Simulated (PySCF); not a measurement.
# CH4BClOSn (SMILES [Cl][SnH]1[CH2]B[O]1): levels of theory compared

Wanted: a comparison of 6 runs (HF/STO-3G, HF/3-21G, B3LYP/def2-SVP, PBE0/def2-SVP, BP86/def2-TZVP, PBE/def2-TZVP) of CH4BClOSn. 

The calculation is run with PySCF 2.14.0.

1 further run of the same task is left out (set aside as unsound or not needed).

## Step 1: Starting point

CH4BClOSn: 9 atoms, total charge 0, spin state singlet. As SMILES, `[Cl][SnH]1[CH2]B[O]1`. The coordinates come from a PBE0-D4/def2-TZVP relaxation.

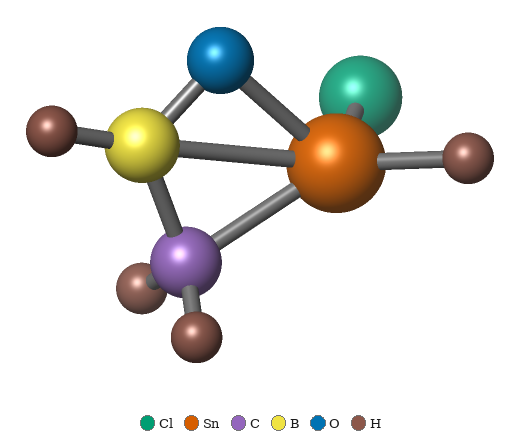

Viewed from a chosen angle; chlorine teal, tin orange, carbon purple, boron yellow, oxygen blue, hydrogen brown.

## Step 2: Energy and forces at HF/STO-3G (run 1)

Input file mol.xyz:

```xyz
9
CH4BClOSn
Cl    -1.515200     0.916300    -2.513300
Sn     0.144500     0.881300    -0.889500
C      0.473600    -0.980000     0.097900
B     -0.333600    -0.263000     1.286900
O     -0.731600     0.981800     0.947100
H      1.142400     2.222500    -1.203200
H     -0.034800    -1.813400    -0.390600
H      1.512300    -1.257200     0.282200
H     -0.569200    -0.734800     2.365300
```

Input file input.py:

```python
import pyscf.grad
from pyscf import gto, scf

mol = gto.M(
    atom='mol.xyz',
    basis='sto-3g',
    verbose=4,
    max_memory=1860,
)

mf = scf.RHF(mol)
mf.conv_tol = 1e-10
mf.kernel()
if not mf.converged:
    mf = mf.newton().run(mf.mo_coeff, mf.mo_occ)

e_tot = mf.e_tot
print(f'total energy: {e_tot:.8f} hartree')
grad = mf.Gradients().kernel()
dip = mf.dip_moment()
pop, q = mf.mulliken_pop()
```

The run is started by

```bash
$ OMP_NUM_THREADS=1 python input.py
```

The log of the run:

```text
PySCF version 2.14.0

[... 65 lines left out ...]
converged SCF energy = -6555.97875484657
total energy: -6555.97875485 hartree
[... 11 lines left out ...]
Dipole moment(X, Y, Z, Debye):  3.64437,  0.19414, -0.43563
[... 65 lines left out ...]
charge of    8H =     -0.09327
```

Run time: 9.6 s. Hardware: 1 thread of Intel Xeon at 2.50GHz (Skylake/Cascade Lake), shared host; peak memory 0.13 GiB.

## Step 3: Energy and gradient at HF/3-21G (run 2)

Input file run.py:

```python
# [Cl][SnH]1[CH2]B[O]1
from pyscf import gto, scf

mol = gto.M(
    atom='''
Cl    -2.863313     1.731556    -4.749449
Sn     0.273065     1.665416    -1.680911
C      0.894974    -1.851932     0.185004
B     -0.630413    -0.496998     2.431889
O     -1.382524     1.855333     1.789760
H      2.158823     4.199916    -2.273718
H     -0.065762    -3.426829    -0.738127
H      2.857833    -2.375764     0.533281
H     -1.075632    -1.388571     4.469769
''',
    verbose=4,
    basis='3-21g',
    spin=0,
    max_memory=1860,
    charge=0,
    unit='bohr',
)

mf = scf.RHF(mol)
mf.conv_tol = 1e-10
mf.kernel()
if not mf.converged:
    mf = mf.newton().run(mf.mo_coeff, mf.mo_occ)

etot = mf.e_tot
print('Final energy', etot)
grad = mf.nuc_grad_method().kernel()
mf.analyze()
```

The run is started by

```bash
$ OMP_NUM_THREADS=1 python run.py
```

The log of the run:

```text
PySCF version 2.14.0

[... 88 lines left out ...]
MO #2   energy= -156.300122336729  occ= 2
[... 10 lines left out ...]
MO #13  energy= -19.1493555772628  occ= 2
[... 10 lines left out ...]
MO #24  energy= -4.00372429994327  occ= 2
[... 10 lines left out ...]
MO #35  energy= -0.688922789103767 occ= 2
[... 10 lines left out ...]
MO #46  energy= 0.0650350959058854 occ= 0
[... 10 lines left out ...]
MO #57  energy= 0.422210132596527  occ= 0
[... 10 lines left out ...]
MO #68  energy= 1.06995695428103   occ= 0
[... 10 lines left out ...]
MO #79  energy= 3.32457112186237   occ= 0
[... 91 lines left out ...]
Dipole moment(X, Y, Z, Debye):  4.31982, -0.95260, -0.51664
```

It took 11 s on 1 thread of Intel Xeon at 2.50GHz (Skylake/Cascade Lake), shared host; peak memory 0.16 GiB.

Runs 3 to 5 aren't shown in full; the table further down has their settings and results.

## Step 4: Energy and gradient at PBE/def2-TZVP (core potential) (run 6)

Input file input.py:

```python
# [Cl][SnH]1[CH2]B[O]1
from pyscf import gto, dft

system = gto.M(
    atom='''
Cl      -1.515200       0.916300      -2.513300
Sn       0.144500       0.881300      -0.889500
C        0.473600      -0.980000       0.097900
B       -0.333600      -0.263000       1.286900
O       -0.731600       0.981800       0.947100
H        1.142400       2.222500      -1.203200
H       -0.034800      -1.813400      -0.390600
H        1.512300      -1.257200       0.282200
H       -0.569200      -0.734800       2.365300
''',
    max_memory=1860,
    basis='def2-tzvp',
    ecp={'Sn': 'def2-svp'},
    verbose=4,
)

calc0 = dft.RKS(system, xc='pbe')
calc0.grids.level = 5
calc0.conv_tol = 1e-10
calc0.kernel()
if not calc0.converged:
    calc0 = calc0.newton().run(calc0.mo_coeff, calc0.mo_occ)

etot = calc0.e_tot
print('E(%s) = %.9f' % ('PBE', etot))
grad = calc0.nuc_grad_method().kernel()
dip = calc0.dip_moment()
pop, q = calc0.mulliken_pop()
```

The run is started by

```bash
$ OMP_NUM_THREADS=1 python input.py
```

The log of the run:

```text
PySCF version 2.14.0

[... 90 lines left out ...]
converged SCF energy = -814.87309814964
[... 13 lines left out ...]
Dipole moment(X, Y, Z, Debye):  2.82643, -0.77835, -0.67200
[... 214 lines left out ...]
charge of    8H =      0.00579
```

Run time: 11 min. Hardware: 1 thread of Intel Xeon at 2.50GHz (Skylake/Cascade Lake), shared host; peak memory 1.7 GiB.

## Step 5: Overview of the runs

```csv
run,level,core potential,integration grid,energy (Eh),dipole moment (D),HOMO energy (eV),LUMO energy (eV),wall time
1,HF/STO-3G,–,–,-6555.978755,3.68,-8.76,6.65,9.6 s
2,HF/3-21G,–,–,-6592.653632,4.45,-10.97,1.77,11 s
3,B3LYP/def2-SVP (core potential),def2-svp,5,-814.993623,3.16,-7.77,-1.44,1.7 min
4,PBE0/def2-SVP (core potential),def2-svp,5,-814.597216,3.24,-8.02,-1.22,1.7 min
5,BP86/def2-TZVP (core potential),def2-svp,5,-815.400043,3.02,-6.90,-2.34,12 min
6,PBE/def2-TZVP (core potential),def2-svp,5,-814.873098,3.01,-6.78,-2.21,11 min
```

## Step 6: Summary of results

| quantity | value |
| --- | --- |
| run 6: total energy | -814.87310 Eh |
| run 6: dipole moment | 3.01 D |
| run 6: HOMO energy | -6.78 eV |
| run 6: LUMO energy | -2.21 eV |
| run 6: HOMO–LUMO gap | 4.57 eV |
| run 6: largest force on an atom | 0.796 eV/Å |

**Reading.** The dipole moment (its size) runs from 3.01 D (PBE/def2-TZVP) to 4.45 D (HF/3-21G). The two ends differ in method and basis and core potential. The HOMO–LUMO gap runs from 4.57 eV (PBE/def2-TZVP) to 15.41 eV (HF/STO-3G). Totals of different functionals can't be ranked against each other. Some runs of one species differ in core potentials or relativity; totals across that change don't compare. In run 1 the basis is minimal, so the values are rough. In runs 1, 2 relativity is left out where basis or elements ask for it. All runs together took 27 min, the longest 12 min.
